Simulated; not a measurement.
A series of calculations on CH$_{4}$BFN$_{2}$S

## 1. Relaxation

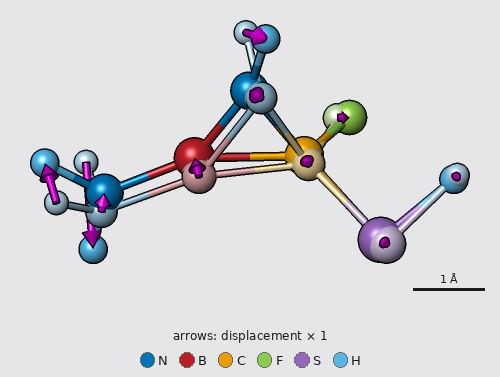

A relaxation of CH₄BFN₂S. The starting structure is drawn faded, the final one solid; purple arrows show the displacements, at their true length. The two geometries are superimposed by the best rigid fit.

The picture is a ball-and-stick view, seen at a tilt.

The run was meant to prepare an end point of a later path (torsion) calculation, from a guessed geometry; whether the relaxed structure still is that end point isn't judged here.

Computed with RKS PBE0/def2-SVP. (no spin polarisation; force threshold 0.015 eV/Å; at most 40 steps)

Question: What happened in the run?

Answer: An H atom moves most after the best rigid fit: 1.26 Å. Largest moves by element: H 1.26 Å, B 0.32 Å, N 0.31 Å, C 0.22 Å, F 0.17 Å, S 0.16 Å. Among the contacts that change: B–N 1.576 → 1.380 Å, B–N 1.552 → 1.387 Å, C–F 1.450 → 1.376 Å, H–N 1.058 → 1.010 Å. Among the angles between lasting bonds that change: B–N–H 109.5° → 157.4°, B–N–H 102.1° → 122.2°, B–N–H 105.8° → 123.1°. The energy falls by 2.075 eV in 15 accepted moves (16 points after the start). The largest force component goes from 4 to 0.015 eV/Å. The line search rejected the trial step at point 9 of the run, counted from 0.

## 2. Relaxation

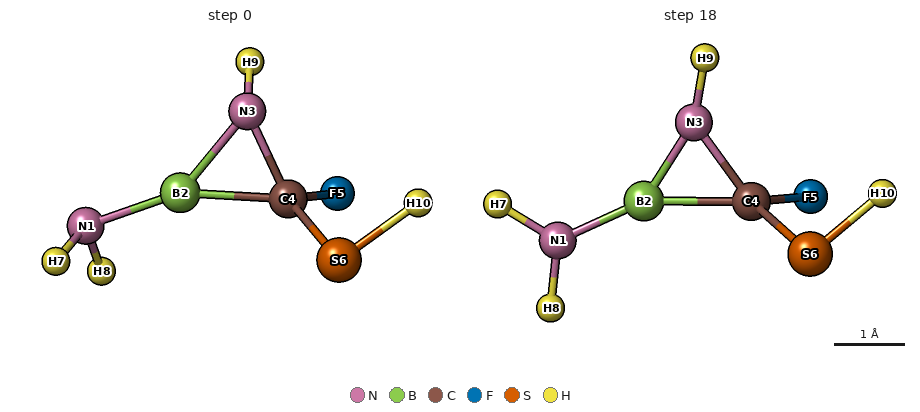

The structure of CH4BFN2S before (left) and after (right) a relaxation, at one scale.

A ball-and-stick model, seen at a tilt.

The run was meant to prepare an end point of a later path (torsion) calculation, from a guessed geometry; whether the relaxed structure still is that end point isn't judged here.

These are results of RKS PBE0/def2-SVP, not measurements. (no spin polarisation; force threshold 0.015 eV/Å; at most 40 steps)

Question: What changed between the two?

Answer: Over 16 accepted moves (18 points after the start) the energy falls by 47.6 kcal/mol. The largest force component goes from 4 to 0.0041 eV/Å. The line search rejected the trial steps at points 10, 13 of the run, counted from 0. The atom that moves furthest after the best rigid fit is H7 (1.10 Å). By element the largest moves are H 1.10 Å, N 0.38 Å, B 0.23 Å, S 0.21 Å, F 0.19 Å, C 0.19 Å. Among the contacts that change: B2–N3 1.576 → 1.380 Å, N1–B2 1.552 → 1.387 Å, C4–F5 1.450 → 1.376 Å, N1–H7 1.058 → 1.011 Å. Among the angles between lasting bonds that change: B2–N3–H9 109.5° → 157.2°, B2–N1–H7 102.1° → 123.1°, C4–N3–H9 116.9° → 133.7°. The run took 45 s on 2 threads of Intel(R) Xeon(R) 6975P-C (Granite Rapids), on a shared host, peak memory 0.27 GiB.

## 3. Path

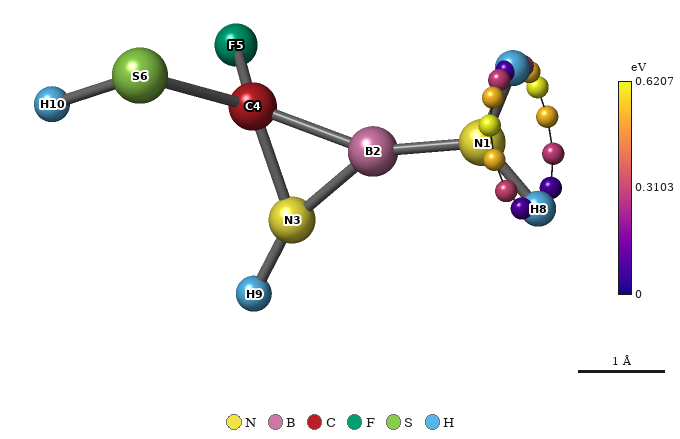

A search for the minimum-energy path of CH$_{4}$BFN$_{2}$S by the nudged elastic band. Images are numbered from 0 (start) to 8 (end). The start is drawn whole; smaller spheres mark the moving atoms (H) in the later images, joined by lines and coloured by the energy of the image relative to the start. A ball-and-stick model, seen from a free direction.

Level of theory: RKS PBE0/def2-SVP. Set-up: 7 movable images; climbing image; force threshold 0.05 eV/Å; iteration limit 60; starting path through a guess of the saddle point.

Describe the path and its energy.

Answer. The motion is a rotation about the B–N bond by about 180°. No bond forms or breaks between the ends. Bond angles that change up to the highest image, for instance: B–N–H 123.1° → 112.2°, B–N–H 122.2° → 112.1°. The barrier is about 0.62 eV in both directions, with image 4 at the top; the ends have the same energy. The band is converged. At the top, the vibrational analysis gives one imaginary mode (414i cm⁻¹), as a transition state must have.

Cost: 3.7 min on 2 threads of Intel(R) Xeon(R) 6975P-C (Granite Rapids), with other jobs on the host, peak memory 0.27 GiB.
